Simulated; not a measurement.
## Single-point calculation of InGa₃P₄

System: InGa₃P₄ (P-4m2, 8 atoms in the cell).
Method: DFT, r2SCAN, plane waves, PAW.

The structure was built on a prototype by a generator; it need not be a known phase. The run did not end well. The geometry comes from this level: r2SCAN. Figures and captions count atoms from 1; the log counts them from 0 in places.

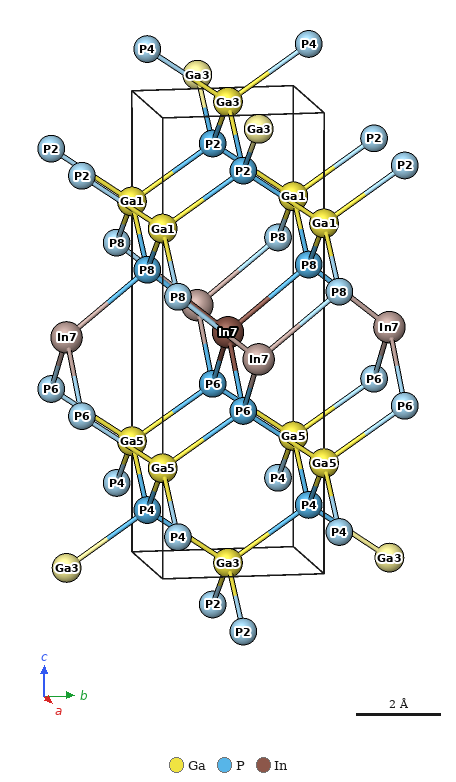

The input geometry (ball-and-stick view of the cell of the calculation, seen slightly off an axis; neighbours outside the cell are drawn fainter; atoms are numbered from 1 in the order of the input). An atom can appear more than once, as a periodic image. Near neighbours in the periodic cell (some may lie outside the picture): Ga has 4 P at 2.37 to 2.38 Å; P has 4 Ga at 2.38 Å; P has 2 Ga at 2.37 Å and 2 In at 2.52 Å; In has 4 P at 2.52 Å.

## Input
```yaml
crystal:
  lattice:
    - [3.9272950659, 0.0, 0.0]
    - [0.0, 3.9272950659, 0.0]
    - [0.0, 0.0, 11.1772444588]
  atoms:
    - { symbol: Ga, position: [0.0, 0.0, 0.7599994355] }
    - { symbol: P, position: [0.0, 0.5, 0.8800760288] }
    - { symbol: Ga, position: [0.5, 0.5, 0.0] }
    - { symbol: P, position: [0.5, 0.0, 0.1199239712] }
    - { symbol: Ga, position: [0.0, 0.0, 0.2400005645] }
    - { symbol: P, position: [0.0, 0.5, 0.3587159726] }
    - { symbol: In, position: [0.5, 0.5, 0.5] }
    - { symbol: P, position: [0.5, 0.0, 0.6412840274] }
kpoints:
  mp_grid: { grid: [6, 6, 2] }
hamiltonian:
  xc: r2scan
scf:
  occupations: { method: fixed }
dielectric: {}
```

Machine: 4 threads of Intel Xeon @ 2.50GHz (Skylake/Cascade Lake), 16 GiB of memory available, shared host.

Command:
```bash
dft run input.yaml --threads 4 --pin off --max-ram 6451MiB --backend cpu --events-out ev --progress --plain --runs-dir out
```

## Output
```
Engine: dft, x86_64-unknown-linux-gnu
Pseudopotentials: kind: paw
Pseudopotential: Ga, paw, valence charge 13, recommended cutoff 500 eV (meta_gga), Ga.paw
Pseudopotential: P, paw, valence charge 5, recommended cutoff 500 eV (meta_gga), P.paw
Pseudopotential: In, paw, valence charge 13, recommended cutoff 500 eV (meta_gga), In.paw
Functional definition: r2SCAN
  parameter k0 = 0.174
  parameter k1 = 0.065
  parameter a1 = 4.9479
  exchange = r2scan_x(k0 = k0, k1 = k1, a1 = a1)
  correlation = r2scan_c
Crystal: 8 atoms, lattice volume = 172.394 Å³
Basis set: ecut = 500 eV, 4361 PW (Γ), exchange–correlation on 120×120×360 points (64 copies of the dense FFT grid, shifted against one another)
Bands: 44, of which v1, the nominal top of the filled ones, is band 36 counted from 1 (35 counted from 0)
Symmetry: 8 space group operations
k-points: 32 of 72 (irreducible under 2 space group operations, time reversal used)
Non-local potential: Ga, projectors of the file, l = 0: 2, l = 1: 2, l = 2: 3, l = 3: 1
Non-local potential: P, projectors of the file, l = 0: 2, l = 1: 2, l = 2: 2
Non-local potential: In, projectors of the file, l = 0: 2, l = 1: 2, l = 2: 2, l = 3: 2
PAW form: soft (Blöchl's): semilocal exchange-correlation on the pseudo side does not see the compensation charge
PAW frozen core: Ga, regenerated for the run's functional (the file was generated under x = pbe(κ = 0.804, μ = 0.2195149727645171), c = pbe(β = 0.06672455060314922))
PAW frozen core: P, regenerated for the run's functional (the file was generated under x = pbe(κ = 0.804, μ = 0.2195149727645171), c = pbe(β = 0.06672455060314922))
PAW frozen core: In, regenerated for the run's functional (the file was generated under x = pbe(κ = 0.804, μ = 0.2195149727645171), c = pbe(β = 0.06672455060314922))
PAW one-centre angular grid: Ga, 590 points (default); XC on 160 Gauss nodes
PAW one-centre angular grid: P, 302 points (default); XC on 160 Gauss nodes
PAW one-centre angular grid: In, 590 points (default); XC on 289 of its mesh's 2783 points in the sphere
Initial density: superposition of atomic densities (neutral atoms: chi_scale 0, normalization atom), corrected by the library's trained network
Initial wavefunctions: pseudopotential atomic-orbital guess
Functional: x = r2scan, c = r2scan; τ floored in thin density (d = 2e-4 eV/Å³)
SCF iter   1: F=—  HF=-20022.976683 eV  |F-HF|=—  |Δ(HF+E_count)|=         —  Δρ=8.08e-3  dr2=6.80e-2  dr2_τ=3.31e-2  ethr=1.77e-3  ⟨swp⟩=5.7  Hψ=5175  notcnv=0  defer=175
preconditioner: auto → Resta (q_TF=auto, 2.359 Å⁻¹)  ε∞=3.7  [insulator: Δε(μ)=1.661 eV  Ē_g=14.542 eV  n_scr=48 (ndim 8)  ℏωp=24.0 eV  f_vac=0.014  ε∞_Penn≈3.7]
SCF iter   2: F=—  HF=-20023.011188 eV  |F-HF|=—  |Δ(HF+E_count)|=   3.45e-2  Δρ=2.28e-3  dr2=5.46e-3  dr2_τ=3.24e-4  ethr=9.44e-5  ⟨swp⟩=3.0  Hψ=2956  notcnv=0  defer=192
SCF iter   3: F=—  HF=-20023.009986 eV  |F-HF|=—  |Δ(HF+E_count)|=   1.20e-3  Δρ=1.82e-3  dr2=2.66e-3  dr2_τ=4.77e-5  ethr=7.58e-6  ⟨swp⟩=2.0  Hψ=2510  notcnv=0  defer=192
SCF iter   4: F=—  HF=-20023.010342 eV  |F-HF|=—  |Δ(HF+E_count)|=   3.56e-4  Δρ=5.01e-4  dr2=2.93e-4  dr2_τ=4.32e-6  ethr=3.70e-6  ⟨swp⟩=2.0  Hψ=1363  notcnv=0  defer=192
SCF iter   5: F=—  HF=-20023.010379 eV  |F-HF|=—  |Δ(HF+E_count)|=   3.72e-5  Δρ=8.27e-5  dr2=1.36e-5  dr2_τ=5.51e-7  ethr=4.08e-7  ⟨swp⟩=2.0  Hψ=1965  notcnv=0  defer=191
SCF iter   6: F=—  HF=-20023.010384 eV  |F-HF|=—  |Δ(HF+E_count)|=   5.01e-6  Δρ=2.38e-5  dr2=2.33e-6  dr2_τ=4.57e-8  ethr=1.88e-8  ⟨swp⟩=2.6  Hψ=1859  notcnv=0  defer=190
SCF iter   7: F=—  HF=-20023.010409 eV  |F-HF|=—  |Δ(HF+E_count)|=   2.50e-5  Δρ=7.62e-6  dr2=1.71e-7  dr2_τ=2.64e-9  ethr=3.23e-9  ⟨swp⟩=2.1  Hψ=2201  notcnv=0  defer=189
SCF iter   8: F=—  HF=-20023.010409 eV  |F-HF|=—  |Δ(HF+E_count)|=   9.11e-9  Δρ=3.37e-6  dr2=1.84e-8  dr2_τ=7.33e-10  ethr=2.38e-10  ⟨swp⟩=2.4  Hψ=2473  notcnv=0  defer=189
SCF iter   9: F=—  HF=-20023.010409 eV  |F-HF|=—  |Δ(HF+E_count)|=   4.51e-9  Δρ=1.41e-6  dr2=3.39e-9  dr2_τ=1.38e-10  ethr=2.56e-11  ⟨swp⟩=2.0  Hψ=2445  notcnv=0  defer=189
SCF iter  10: F=—  HF=-20023.010409 eV  |F-HF|=—  |Δ(HF+E_count)|=  6.91e-10  Δρ=3.55e-7  dr2=2.91e-10  dr2_τ=5.86e-12  ethr=4.70e-12  ⟨swp⟩=2.0  Hψ=2441  notcnv=0  defer=189
SCF iter  11: F=-20023.010409 eV  HF=-20023.010409 eV  |F-HF|=1.46e-11  |Δ(HF+E_count)|=  1.82e-10  Δρ=1.08e-7  dr2=2.44e-11  dr2_τ=3.13e-13  ethr=1.00e-12  ⟨swp⟩=12.2  Hψ=5556  notcnv=0
SCF 1 converged in 11 iterations: F = -20023.010409 eV  dr2 = 2.44e-11
  greatest PAW one-centre occupation: 0.993 electrons in one spin orbital (limit 2), on the Ga atom at site 0 (counted from 0), in its partial waves of l = 2
DFPT response loops at Γ: preconditioner auto → Resta (q_TF=auto, 2.359 Å⁻¹)  ε∞=5.9 (no band partly filled); β = 1.00, the filter's whole step (`scf.mixing.beta` (0.50) is not read by the response loops at its default; to damp them type it under 1.00, their step now; it binds the ground state too); Broyden in place of MSR1
── the response to a field inside a basis, on 14×14×6 k-points: an SCF that follows is theirs, and a resumed run solves both again ──
Bands: 37, of which v1, the nominal top of the filled ones, is band 36 counted from 1 (35 counted from 0)
k-points: 84 of 1176 (time reversal used)
Initial density: handed on by an earlier stage of this run
Initial wavefunctions: pseudopotential atomic-orbital guess (no wavefunctions were taken with the density)
Eigensolver: Dense (84 Hₖ)
SCF iter   1: F=—  HF=-20022.659776 eV  |F-HF|=—  |Δ(HF+E_count)|=         —  Δρ=5.44e-4  dr2=2.76e-4  dr2_τ=3.01e-5  ethr=1.00e-1
preconditioner: auto → Resta (q_TF=auto, 2.359 Å⁻¹)  ε∞=4.3  [insulator: Δε(μ)=1.945 eV  Ē_g=13.123 eV  n_scr=48 (ndim 8)  ℏωp=24.0 eV  f_vac=0.009  ε∞_Penn≈4.3]
SCF iter   2: F=—  HF=-20022.659885 eV  |F-HF|=—  |Δ(HF+E_count)|=   1.09e-4  Δρ=3.14e-4  dr2=9.10e-5  dr2_τ=4.07e-6  ethr=3.84e-7
SCF iter   3: F=—  HF=-20022.659955 eV  |F-HF|=—  |Δ(HF+E_count)|=   6.99e-5  Δρ=1.52e-4  dr2=2.72e-5  dr2_τ=7.19e-7  ethr=1.26e-7
SCF iter   4: F=—  HF=-20022.659977 eV  |F-HF|=—  |Δ(HF+E_count)|=   2.22e-5  Δρ=1.99e-5  dr2=1.06e-6  dr2_τ=2.34e-8  ethr=3.77e-8
SCF iter   5: F=-20022.659978 eV  HF=-20022.659977 eV  |F-HF|=3.28e-8  |Δ(HF+E_count)|=   2.15e-7  Δρ=6.99e-6  dr2=9.02e-8  dr2_τ=1.90e-9  ethr=1.48e-9
SCF 1 converged in 5 iterations: F = -20022.659978 eV  dr2 = 9.02e-8
  greatest PAW one-centre occupation: 0.993 electrons in one spin orbital (limit 2), on the Ga atom at site 4 (counted from 0), in its partial waves of l = 2
DFPT response loops at Γ: preconditioner auto → Resta (q_TF=auto, 2.359 Å⁻¹)  ε∞=5.6 (no band partly filled); β = 1.00, the filter's whole step (`scf.mixing.beta` (0.50) is not read by the response loops at its default; to damp them type it under 1.00, their step now; it binds the ground state too); Broyden in place of MSR1
Step cancelled. What follows is not a result of the run: it is the report of the run's own solve, on kpoints, which converged after 11 SCF iterations.
Free energy (F): -20023.010409 eV
Harris-Foulkes:  -20023.010409 eV  (|F-HF|=1.46e-11)
Internal energy: -20023.010409 eV  (E = F + TS)
E sigma→0 (E₀):  -20023.010409 eV
Fermi energy:    6.894823 eV
--- Per-component energies (eV) ---
  E_band       = -267.124693
  E_kinetic    = 868.998721
  E_local      = -8078.300762  (includes V_loc(G=0)·N_el)
  E_nonlocal   = 1783.256910
  E_hartree    = 3649.233130
  E_xc         = -621.493053
  E_vxc        = -545.061608  (∫ρ·V_xc dr)
  E_paw        = -12501.513368  (= ΣΔE_a)
  E_vpaw       = -1622.716334  (= ΣTr[D̂ρ^β])
  E_aug_tail   = -0.000121  (compensation charges beyond the density's cutoff)
  E_vtau       = 28.232207  (kinetic-family band-sum trace: ∫τ·v_τ [+ j·A + Jᵃ·Aᵃ] dr)
  E_ewald      = -5121.834836
  E_core_change = -1.357032  (= ΣΔE_core)
  E_smearing   = -0.000000  (= −TS)
  E_closure    = 0.000000  (closes the sum)
  Σ components = -20023.010409   (vs F -20023.010409, Δ=0.00e0)
--- Band table (eV; the first three rows and the last of 32) ---
  k-point 0: bands = ["-8.2705", "-8.2367", "-8.1801", "-8.1568", "-8.1568", "-8.1397", "-8.1397", "-8.1023", "-8.1023", "-8.0932", "-8.0859", "-8.0571", "-8.0513", "-8.0483", "-8.0221", "-7.9950", "-7.7988", "-7.7988", "-7.7108", "-7.6856", "-5.9123", "-4.9526", "-4.6850", "-2.9710", "0.1739", "3.1558", "3.1862", "4.0799", "4.0799", "4.9824", "4.9824", "5.4030", "5.4030", "6.7747", "6.8948", "6.8948", "8.6677", "8.7104", "8.8618", "9.4268", "9.5517", "10.6829", "10.9659", "11.1015"]
  k-point 1: bands = ["-8.2661", "-8.2453", "-8.1743", "-8.1554", "-8.1554", "-8.1419", "-8.1419", "-8.1015", "-8.1015", "-8.0926", "-8.0866", "-8.0571", "-8.0511", "-8.0485", "-8.0221", "-7.9973", "-7.7988", "-7.7988", "-7.7105", "-7.6856", "-5.7605", "-5.4709", "-3.7936", "-3.6375", "1.1915", "1.2410", "4.2003", "4.2003", "4.5706", "4.5706", "5.2355", "5.3220", "6.0715", "6.0715", "6.4408", "6.4408", "8.7098", "8.7330", "9.4527", "9.6522", "10.1784", "10.2411", "10.4657", "10.8028"]
  k-point 2: bands = ["-8.2631", "-8.2344", "-8.1874", "-8.1699", "-8.1536", "-8.1402", "-8.1402", "-8.1096", "-8.1061", "-8.0870", "-8.0818", "-8.0541", "-8.0535", "-8.0499", "-8.0249", "-7.9751", "-7.8266", "-7.7974", "-7.7024", "-7.6933", "-5.6709", "-4.7488", "-4.4894", "-2.9503", "0.2629", "2.3271", "2.4602", "3.3888", "4.2723", "4.9663", "5.0356", "5.1021", "5.3690", "5.5178", "6.2062", "6.7922", "9.0011", "9.6138", "9.7409", "10.1842", "10.5156", "11.1080", "11.2790", "11.3237"]
  k-point 31: bands = ["-8.2697", "-8.2697", "-8.2421", "-8.2421", "-8.1082", "-8.1064", "-8.1013", "-8.1013", "-8.0877", "-8.0834", "-8.0732", "-8.0710", "-8.0629", "-8.0404", "-8.0325", "-7.9020", "-7.9020", "-7.7593", "-7.7292", "-7.6546", "-3.0538", "-3.0538", "-2.7913", "-2.7913", "-0.0515", "-0.0068", "0.0252", "1.1939", "3.5495", "3.6795", "3.7139", "3.7139", "3.8075", "3.8487", "3.8535", "3.8535", "9.7781", "9.7781", "9.9303", "9.9303", "9.9648", "10.0228", "10.1975", "10.2650"]
End of that report.
Error: SIGTERM received: cancelled by the caller after 6 completed visits to k-points in the stopped stage of the field's basis
```

## What the run reported

```tsv
quantity	value
outcome	stopped at the time limit
space group (tolerance 0.01 Å)	P-4m2 (115)
wall time	4.4 min (CPU time 17 min)
peak memory	2.7 GiB
```

## Diagnosis

The run was cut off by its time limit, so the output is incomplete.
